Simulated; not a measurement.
## Run report: CH8AlP, molecular dynamics (part 1 of 3)

System: CH8AlP.
Method: RKS PBE-D4/def2-SVP.

It belongs to a series of runs on one base structure; here: dynamics from the highest image of the converged band.

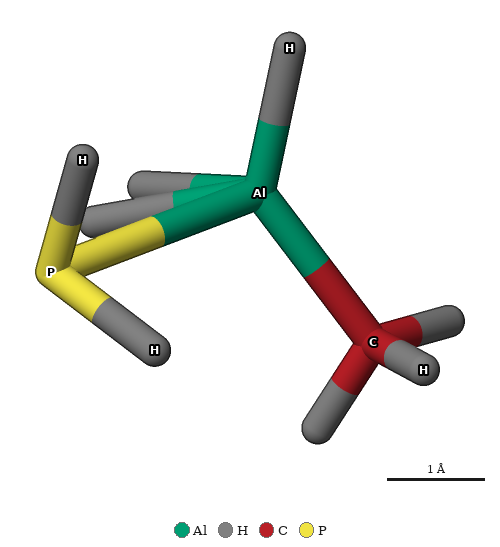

**Figure 1.** The starting structure (stick view, seen at a tilt). Sticks mark near contacts. Bond lengths as drawn: Al–C 1.96 Å, Al–H 1.59 to 1.76 Å, Al–P 2.66 Å, C–H 1.11 Å and H–P 1.44 Å.

Results in brief:

```json
{"quantity": "outcome", "value": "finished"}
{"quantity": "mean temperature over the second half", "value": "648 K"}
{"quantity": "trajectory", "value": "200 steps, 100 fs"}
{"quantity": "ensemble", "value": "nve"}
{"quantity": "temperature in the input", "value": "300.0 K"}
{"quantity": "time step", "value": "0.5 fs"}
{"quantity": "potential energy (last step)", "value": "−17036.2477 eV"}
{"quantity": "mean-field energy (last step)", "value": "−17036.1019 eV"}
{"quantity": "largest force (length of the vector) (last step)", "value": "1.470 eV/Å"}
{"quantity": "hardware", "value": "2 threads of Arm Neoverse V1, 24 GiB of memory available, shared host"}
{"quantity": "wall time", "value": "4.4 min (CPU time 8.5 min)"}
{"quantity": "peak memory", "value": "0.12 GiB"}
```

Remarks:

So short a trajectory is not equilibrated.

Input:
```yaml
crystal:
  periodic: [false, false, false]
  atoms:
    - { symbol: Al, position_ang: [0.017051, -0.259049, 0.052259] }
    - { symbol: H, position_ang: [-0.202699, 0.058548, 1.735509] }
    - { symbol: H, position_ang: [1.487441, 0.19936, -0.350241] }
    - { symbol: C, position_ang: [-1.694903, -0.092008, -0.890881] }
    - { symbol: H, position_ang: [-2.528962, -0.507847, -0.288892] }
    - { symbol: H, position_ang: [-1.931921, 0.971314, -1.104856] }
    - { symbol: H, position_ang: [-1.67657, -0.629814, -1.86177] }
    - { symbol: P, position_ang: [0.181348, -2.721362, 1.039872] }
    - { symbol: H, position_ang: [-0.537164, -2.892748, -0.197179] }
    - { symbol: H, position_ang: [1.475611, -2.656869, 0.416317] }
    - { symbol: H, position_ang: [-0.077234, -1.047424, 1.620163] }
basis:
  gaussian: { orbitals: def2-SVP }
hamiltonian:
  xc: pbe
  dispersion: d4
md:
  timestep: 0.5
  n_steps: 200
  ensemble: nve
  temperature: 300.0
  initial_velocities: maxwell_boltzmann
  seed: 6498
```

Launch command:
```bash
dft run input.yaml --threads 2 --pin off --max-ram 3072MiB --backend cpu --events-out ev --progress --plain --runs-dir out
```

Output:
```
Engine: dft, aarch64-unknown-linux-gnu
Functional definition: PBE
  parameter kappa = 0.804
  parameter beta = 0.06672455060314922
  exchange = pbe_x(kappa = kappa, mu = beta*pi^2/3)
  correlation = pbe_c(beta = beta)
1022 factors; their error is unknown
mean field evaluation 1: about -17027.8705 eV, gradient 5.5e1 eV
mean field evaluation 2: about -17014.8188 eV, gradient 7.9e1 eV
mean field evaluation 4: about -17035.7122 eV, gradient 3.9e0 eV
mean field evaluation 8: about -17035.7678 eV, gradient 1.1e-1 eV
mean field evaluation 16: about -17035.7337 eV, gradient 7.0e-5 eV
mean field -17035.73368600 eV, -626.0516657254 hartree, gradient 2.1e-5 eV, S^2 0.000000; 0 other end points of the search recorded, 0 dependent functions left out
the calculation of the forces begins
reference -17035.73372473 eV, -626.0516671486 hartree; 21, 21 occupied and 69, 69 virtual orbitals, 1022 factors
md step     0: t =     0.00 fs  T =   300.0 K  F+E_penalty+E_count = -17035.93935522 eV  E_kin = 0.349002 eV  conserved = -17035.59035322 eV  (26 SCF iters)
these checks for a lower state are left out or cut short: starts, cluster_reference, orbital_swaps, neighbouring_geometries, increment
1022 factors; their error is unknown
mean field -17035.73145988 eV, -626.0515839171 hartree, gradient 2.1e-5 eV, S^2 0.000000; 0 other end points of the search recorded, 0 dependent functions left out
the calculation of the forces begins
reference -17035.73149859 eV, -626.0515853395 hartree; 21, 21 occupied and 69, 69 virtual orbitals, 1022 factors
md step     1: t =     0.50 fs  T =   297.9 K  F+E_penalty+E_count = -17035.93688357 eV  E_kin = 0.346548 eV  conserved = -17035.59033534 eV  (27 SCF iters)
[... from here on the SCF iterations and repeated set-up lines of each step are left out, up to the last step ...]
md step     2: t =     1.00 fs  T =   291.5 K  F+E_penalty+E_count = -17035.92933375 eV  E_kin = 0.339057 eV  conserved = -17035.59027695 eV  (27 SCF iters)
md step     3: t =     1.50 fs  T =   281.5 K  F+E_penalty+E_count = -17035.91764916 eV  E_kin = 0.327461 eV  conserved = -17035.59018784 eV  (28 SCF iters)
md step     4: t =     2.00 fs  T =   269.2 K  F+E_penalty+E_count = -17035.90326060 eV  E_kin = 0.313179 eV  conserved = -17035.59008148 eV  (28 SCF iters)
md step     5: t =     2.50 fs  T =   256.1 K  F+E_penalty+E_count = -17035.88786937 eV  E_kin = 0.297896 eV  conserved = -17035.58997288 eV  (28 SCF iters)
md step     6: t =     3.00 fs  T =   243.6 K  F+E_penalty+E_count = -17035.87320930 eV  E_kin = 0.283334 eV  conserved = -17035.58987563 eV  (28 SCF iters)
md step     7: t =     3.50 fs  T =   233.0 K  F+E_penalty+E_count = -17035.86083124 eV  E_kin = 0.271031 eV  conserved = -17035.58979980 eV  (28 SCF iters)
md step     8: t =     4.00 fs  T =   225.4 K  F+E_penalty+E_count = -17035.85194230 eV  E_kin = 0.262191 eV  conserved = -17035.58975160 eV  (28 SCF iters)
md step     9: t =     4.50 fs  T =   221.4 K  F+E_penalty+E_count = -17035.84731336 eV  E_kin = 0.257581 eV  conserved = -17035.58973243 eV  (27 SCF iters)
md step    10: t =     5.00 fs  T =   221.4 K  F+E_penalty+E_count = -17035.84725905 eV  E_kin = 0.257519 eV  conserved = -17035.58974014 eV  (28 SCF iters)
md step    11: t =     5.50 fs  T =   225.1 K  F+E_penalty+E_count = -17035.85167684 eV  E_kin = 0.261906 eV  conserved = -17035.58977083 eV  (28 SCF iters)
md step    12: t =     6.00 fs  T =   232.4 K  F+E_penalty+E_count = -17035.86012428 eV  E_kin = 0.270306 eV  conserved = -17035.58981876 eV  (28 SCF iters)
md step    13: t =     6.50 fs  T =   242.4 K  F+E_penalty+E_count = -17035.87191650 eV  E_kin = 0.282037 eV  conserved = -17035.58987911 eV  (28 SCF iters)
md step    14: t =     7.00 fs  T =   254.7 K  F+E_penalty+E_count = -17035.88621428 eV  E_kin = 0.296265 eV  conserved = -17035.58994930 eV  (28 SCF iters)
md step    15: t =     7.50 fs  T =   268.2 K  F+E_penalty+E_count = -17035.90208839 eV  E_kin = 0.312063 eV  conserved = -17035.59002547 eV  (28 SCF iters)
md step    16: t =     8.00 fs  T =   282.4 K  F+E_penalty+E_count = -17035.91861121 eV  E_kin = 0.328518 eV  conserved = -17035.59009280 eV  (28 SCF iters)
md step    17: t =     8.50 fs  T =   296.5 K  F+E_penalty+E_count = -17035.93509121 eV  E_kin = 0.344969 eV  conserved = -17035.59012218 eV  (28 SCF iters)
md step    18: t =     9.00 fs  T =   310.7 K  F+E_penalty+E_count = -17035.95148202 eV  E_kin = 0.361399 eV  conserved = -17035.59008268 eV  (28 SCF iters)
md step    19: t =     9.50 fs  T =   325.6 K  F+E_penalty+E_count = -17035.96878504 eV  E_kin = 0.378818 eV  conserved = -17035.58996732 eV  (27 SCF iters)
md step    20: t =    10.00 fs  T =   343.2 K  F+E_penalty+E_count = -17035.98906631 eV  E_kin = 0.399246 eV  conserved = -17035.58982076 eV  (27 SCF iters, 3 dispersion substeps)
md step    21: t =    10.50 fs  T =   365.3 K  F+E_penalty+E_count = -17036.01470721 eV  E_kin = 0.424968 eV  conserved = -17035.58973897 eV  (28 SCF iters, 3 dispersion substeps)
md step    22: t =    11.00 fs  T =   393.0 K  F+E_penalty+E_count = -17036.04696743 eV  E_kin = 0.457157 eV  conserved = -17035.58981042 eV  (27 SCF iters, 3 dispersion substeps)
md step    23: t =    11.50 fs  T =   425.2 K  F+E_penalty+E_count = -17036.08472122 eV  E_kin = 0.494682 eV  conserved = -17035.59003877 eV  (27 SCF iters, 3 dispersion substeps)
md step    24: t =    12.00 fs  T =   459.1 K  F+E_penalty+E_count = -17036.12445364 eV  E_kin = 0.534127 eV  conserved = -17035.59032661 eV  (27 SCF iters, 3 dispersion substeps)
md step    25: t =    12.50 fs  T =   491.0 K  F+E_penalty+E_count = -17036.16172976 eV  E_kin = 0.571186 eV  conserved = -17035.59054351 eV  (27 SCF iters, 3 dispersion substeps)
md step    26: t =    13.00 fs  T =   518.0 K  F+E_penalty+E_count = -17036.19317167 eV  E_kin = 0.602562 eV  conserved = -17035.59060991 eV  (27 SCF iters, 3 dispersion substeps)
md step    27: t =    13.50 fs  T =   539.1 K  F+E_penalty+E_count = -17036.21773128 eV  E_kin = 0.627205 eV  conserved = -17035.59052671 eV  (27 SCF iters, 3 dispersion substeps)
md step    28: t =    14.00 fs  T =   555.6 K  F+E_penalty+E_count = -17036.23674662 eV  E_kin = 0.646393 eV  conserved = -17035.59035316 eV  (27 SCF iters, 3 dispersion substeps)
md step    29: t =    14.50 fs  T =   569.7 K  F+E_penalty+E_count = -17036.25297473 eV  E_kin = 0.662809 eV  conserved = -17035.59016567 eV  (27 SCF iters, 3 dispersion substeps)
md step    30: t =    15.00 fs  T =   583.8 K  F+E_penalty+E_count = -17036.26923142 eV  E_kin = 0.679214 eV  conserved = -17035.59001733 eV  (27 SCF iters, 3 dispersion substeps)
md step    31: t =    15.50 fs  T =   599.7 K  F+E_penalty+E_count = -17036.28756407 eV  E_kin = 0.697632 eV  conserved = -17035.58993186 eV  (26 SCF iters, 3 dispersion substeps)
md step    32: t =    16.00 fs  T =   618.2 K  F+E_penalty+E_count = -17036.30911382 eV  E_kin = 0.719186 eV  conserved = -17035.58992791 eV  (26 SCF iters, 3 dispersion substeps)
md step    33: t =    16.50 fs  T =   639.5 K  F+E_penalty+E_count = -17036.33399137 eV  E_kin = 0.743968 eV  conserved = -17035.59002347 eV  (26 SCF iters, 3 dispersion substeps)
md step    34: t =    17.00 fs  T =   662.5 K  F+E_penalty+E_count = -17036.36099228 eV  E_kin = 0.770763 eV  conserved = -17035.59022891 eV  (26 SCF iters, 3 dispersion substeps)
md step    35: t =    17.50 fs  T =   684.9 K  F+E_penalty+E_count = -17036.38725742 eV  E_kin = 0.796744 eV  conserved = -17035.59051295 eV  (27 SCF iters, 3 dispersion substeps)
md step    36: t =    18.00 fs  T =   703.0 K  F+E_penalty+E_count = -17036.40863114 eV  E_kin = 0.817878 eV  conserved = -17035.59075345 eV  (26 SCF iters, 3 dispersion substeps)
md step    37: t =    18.50 fs  T =   714.3 K  F+E_penalty+E_count = -17036.42169535 eV  E_kin = 0.830931 eV  conserved = -17035.59076478 eV  (26 SCF iters, 3 dispersion substeps)
md step    38: t =    19.00 fs  T =   718.8 K  F+E_penalty+E_count = -17036.42667587 eV  E_kin = 0.836244 eV  conserved = -17035.59043141 eV  (27 SCF iters, 3 dispersion substeps)
md step    39: t =    19.50 fs  T =   721.2 K  F+E_penalty+E_count = -17036.42893874 eV  E_kin = 0.839048 eV  conserved = -17035.58989038 eV  (27 SCF iters, 3 dispersion substeps)
md step    40: t =    20.00 fs  T =   728.2 K  F+E_penalty+E_count = -17036.43665314 eV  E_kin = 0.847109 eV  conserved = -17035.58954435 eV  (27 SCF iters, 3 dispersion substeps)
md step    41: t =    20.50 fs  T =   743.7 K  F+E_penalty+E_count = -17036.45485880 eV  E_kin = 0.865141 eV  conserved = -17035.58971796 eV  (27 SCF iters, 3 dispersion substeps)
md step    42: t =    21.00 fs  T =   765.6 K  F+E_penalty+E_count = -17036.48089599 eV  E_kin = 0.890604 eV  conserved = -17035.59029229 eV  (27 SCF iters, 3 dispersion substeps)
md step    43: t =    21.50 fs  T =   786.8 K  F+E_penalty+E_count = -17036.50616549 eV  E_kin = 0.915337 eV  conserved = -17035.59082830 eV  (28 SCF iters, 3 dispersion substeps)
md step    44: t =    22.00 fs  T =   800.7 K  F+E_penalty+E_count = -17036.52252727 eV  E_kin = 0.931526 eV  conserved = -17035.59100163 eV  (28 SCF iters, 3 dispersion substeps)
md step    45: t =    22.50 fs  T =   805.0 K  F+E_penalty+E_count = -17036.52726728 eV  E_kin = 0.936462 eV  conserved = -17035.59080492 eV  (28 SCF iters, 3 dispersion substeps)
md step    46: t =    23.00 fs  T =   802.0 K  F+E_penalty+E_count = -17036.52345607 eV  E_kin = 0.933028 eV  conserved = -17035.59042840 eV  (27 SCF iters, 3 dispersion substeps)
md step    47: t =    23.50 fs  T =   796.8 K  F+E_penalty+E_count = -17036.51697597 eV  E_kin = 0.926903 eV  conserved = -17035.59007296 eV  (27 SCF iters, 3 dispersion substeps)
md step    48: t =    24.00 fs  T =   793.7 K  F+E_penalty+E_count = -17036.51314438 eV  E_kin = 0.923305 eV  conserved = -17035.58983905 eV  (27 SCF iters, 3 dispersion substeps)
md step    49: t =    24.50 fs  T =   795.6 K  F+E_penalty+E_count = -17036.51526545 eV  E_kin = 0.925513 eV  conserved = -17035.58975217 eV  (27 SCF iters, 3 dispersion substeps)
md step    50: t =    25.00 fs  T =   803.6 K  F+E_penalty+E_count = -17036.52463790 eV  E_kin = 0.934805 eV  conserved = -17035.58983260 eV  (27 SCF iters, 3 dispersion substeps)
md step    51: t =    25.50 fs  T =   816.8 K  F+E_penalty+E_count = -17036.54030946 eV  E_kin = 0.950210 eV  conserved = -17035.59009994 eV  (27 SCF iters, 3 dispersion substeps)
md step    52: t =    26.00 fs  T =   832.0 K  F+E_penalty+E_count = -17036.55840485 eV  E_kin = 0.967899 eV  conserved = -17035.59050595 eV  (27 SCF iters, 3 dispersion substeps)
md step    53: t =    26.50 fs  T =   843.9 K  F+E_penalty+E_count = -17036.57262456 eV  E_kin = 0.981765 eV  conserved = -17035.59085963 eV  (27 SCF iters, 3 dispersion substeps)
md step    54: t =    27.00 fs  T =   848.0 K  F+E_penalty+E_count = -17036.57741459 eV  E_kin = 0.986520 eV  conserved = -17035.59089446 eV  (27 SCF iters, 3 dispersion substeps)
md step    55: t =    27.50 fs  T =   843.9 K  F+E_penalty+E_count = -17036.57218891 eV  E_kin = 0.981703 eV  conserved = -17035.59048591 eV  (27 SCF iters, 3 dispersion substeps)
md step    56: t =    28.00 fs  T =   836.5 K  F+E_penalty+E_count = -17036.56296320 eV  E_kin = 0.973078 eV  conserved = -17035.58988508 eV  (27 SCF iters, 3 dispersion substeps)
md step    57: t =    28.50 fs  T =   832.8 K  F+E_penalty+E_count = -17036.55841710 eV  E_kin = 0.968794 eV  conserved = -17035.58962297 eV  (27 SCF iters, 3 dispersion substeps)
md step    58: t =    29.00 fs  T =   835.8 K  F+E_penalty+E_count = -17036.56225123 eV  E_kin = 0.972279 eV  conserved = -17035.58997264 eV  (27 SCF iters, 3 dispersion substeps)
md step    59: t =    29.50 fs  T =   841.4 K  F+E_penalty+E_count = -17036.56938954 eV  E_kin = 0.978777 eV  conserved = -17035.59061254 eV  (26 SCF iters, 3 dispersion substeps)
md step    60: t =    30.00 fs  T =   842.0 K  F+E_penalty+E_count = -17036.57051291 eV  E_kin = 0.979507 eV  conserved = -17035.59100577 eV  (27 SCF iters, 3 dispersion substeps)
md step    61: t =    30.50 fs  T =   832.9 K  F+E_penalty+E_count = -17036.55983292 eV  E_kin = 0.968909 eV  conserved = -17035.59092403 eV  (27 SCF iters, 3 dispersion substeps)
md step    62: t =    31.00 fs  T =   815.1 K  F+E_penalty+E_count = -17036.53869699 eV  E_kin = 0.948185 eV  conserved = -17035.59051151 eV  (27 SCF iters, 3 dispersion substeps)
md step    63: t =    31.50 fs  T =   793.9 K  F+E_penalty+E_count = -17036.51361322 eV  E_kin = 0.923571 eV  conserved = -17035.59004242 eV  (27 SCF iters, 3 dispersion substeps)
md step    64: t =    32.00 fs  T =   775.5 K  F+E_penalty+E_count = -17036.49191940 eV  E_kin = 0.902206 eV  conserved = -17035.58971309 eV  (27 SCF iters, 3 dispersion substeps)
md step    65: t =    32.50 fs  T =   764.2 K  F+E_penalty+E_count = -17036.47860731 eV  E_kin = 0.889016 eV  conserved = -17035.58959166 eV  (27 SCF iters, 3 dispersion substeps)
md step    66: t =    33.00 fs  T =   761.4 K  F+E_penalty+E_count = -17036.47548059 eV  E_kin = 0.885794 eV  conserved = -17035.58968624 eV  (28 SCF iters, 3 dispersion substeps)
md step    67: t =    33.50 fs  T =   766.1 K  F+E_penalty+E_count = -17036.48121929 eV  E_kin = 0.891231 eV  conserved = -17035.58998798 eV  (27 SCF iters, 3 dispersion substeps)
md step    68: t =    34.00 fs  T =   774.4 K  F+E_penalty+E_count = -17036.49132053 eV  E_kin = 0.900887 eV  conserved = -17035.59043369 eV  (27 SCF iters, 3 dispersion substeps)
md step    69: t =    34.50 fs  T =   780.5 K  F+E_penalty+E_count = -17036.49884118 eV  E_kin = 0.908004 eV  conserved = -17035.59083671 eV  (27 SCF iters, 3 dispersion substeps)
md step    70: t =    35.00 fs  T =   779.2 K  F+E_penalty+E_count = -17036.49743389 eV  E_kin = 0.906513 eV  conserved = -17035.59092043 eV  (27 SCF iters, 3 dispersion substeps)
md step    71: t =    35.50 fs  T =   769.5 K  F+E_penalty+E_count = -17036.48574902 eV  E_kin = 0.895235 eV  conserved = -17035.59051445 eV  (27 SCF iters, 3 dispersion substeps)
md step    72: t =    36.00 fs  T =   756.4 K  F+E_penalty+E_count = -17036.46980696 eV  E_kin = 0.879990 eV  conserved = -17035.58981725 eV  (27 SCF iters, 3 dispersion substeps)
md step    73: t =    36.50 fs  T =   748.2 K  F+E_penalty+E_count = -17036.45978579 eV  E_kin = 0.870400 eV  conserved = -17035.58938600 eV  (27 SCF iters, 3 dispersion substeps)
md step    74: t =    37.00 fs  T =   749.8 K  F+E_penalty+E_count = -17036.46192402 eV  E_kin = 0.872307 eV  conserved = -17035.58961661 eV  (27 SCF iters, 3 dispersion substeps)
md step    75: t =    37.50 fs  T =   758.7 K  F+E_penalty+E_count = -17036.47295569 eV  E_kin = 0.882678 eV  conserved = -17035.59027779 eV  (28 SCF iters, 3 dispersion substeps)
md step    76: t =    38.00 fs  T =   767.2 K  F+E_penalty+E_count = -17036.48333404 eV  E_kin = 0.892537 eV  conserved = -17035.59079706 eV  (28 SCF iters, 3 dispersion substeps)
md step    77: t =    38.50 fs  T =   769.0 K  F+E_penalty+E_count = -17036.48542783 eV  E_kin = 0.894572 eV  conserved = -17035.59085622 eV  (27 SCF iters, 3 dispersion substeps)
md step    78: t =    39.00 fs  T =   763.2 K  F+E_penalty+E_count = -17036.47840505 eV  E_kin = 0.887860 eV  conserved = -17035.59054547 eV  (28 SCF iters, 3 dispersion substeps)
md step    79: t =    39.50 fs  T =   753.9 K  F+E_penalty+E_count = -17036.46714768 eV  E_kin = 0.877017 eV  conserved = -17035.59013042 eV  (27 SCF iters, 3 dispersion substeps)
md step    80: t =    40.00 fs  T =   746.4 K  F+E_penalty+E_count = -17036.45815868 eV  E_kin = 0.868335 eV  conserved = -17035.58982389 eV  (28 SCF iters, 3 dispersion substeps)
md step    81: t =    40.50 fs  T =   744.8 K  F+E_penalty+E_count = -17036.45611573 eV  E_kin = 0.866402 eV  conserved = -17035.58971405 eV  (28 SCF iters, 3 dispersion substeps)
md step    82: t =    41.00 fs  T =   750.3 K  F+E_penalty+E_count = -17036.46261759 eV  E_kin = 0.872800 eV  conserved = -17035.58981729 eV  (27 SCF iters, 3 dispersion substeps)
md step    83: t =    41.50 fs  T =   761.6 K  F+E_penalty+E_count = -17036.47609561 eV  E_kin = 0.885971 eV  conserved = -17035.59012493 eV  (27 SCF iters, 3 dispersion substeps)
md step    84: t =    42.00 fs  T =   774.7 K  F+E_penalty+E_count = -17036.49182250 eV  E_kin = 0.901248 eV  conserved = -17035.59057425 eV  (27 SCF iters, 3 dispersion substeps)
```
